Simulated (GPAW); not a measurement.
# Where the electrons go in HfCo

HfCo, cubic, space group Pm3̄m (No. 221), a = 3.151 Å. The map shows the electron density less that of free, spherical, neutral atoms set at the same places, in a plane through a Hf atom and its nearest Co neighbour. It comes from a PBE density from GPAW (a 450 eV cutoff and 7 × 7 × 7 k-points). The cell and the atoms were relaxed with PBE first. The run is spin-polarised and started ferromagnetic. Red marks more electrons than in the free atoms, blue fewer; grey discs hide the 0.65 Å about each nucleus in or near the plane.

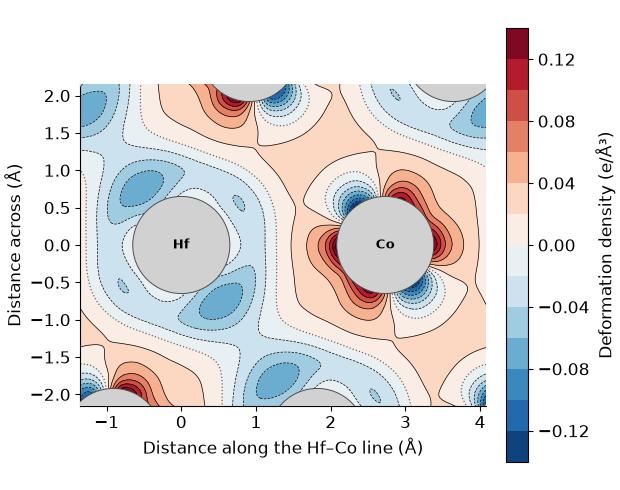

Hf and Co are 2.73 Å apart. Halfway between them the deformation density is 0.013 e/Å³. Summed over the region nearest to each atom, the charges are Co −0.32 e and Hf +0.32 e (positive: electrons lost). In the whole cell, more than half an ångström from the nuclei, the deformation density runs from −0.320 to 0.333 e/Å³. Whether HfCo takes this structure at room conditions isn't tested here.

Unless a measurement is named, the values are calculated.

Run time: 8.4 s on 4 MPI ranks of Arm Neoverse V1, shared host (GPAW, SCF and density, PBE, spin-polarised, HfCo, 2 atoms, k-mesh 7×7×7, cutoff 450 eV).
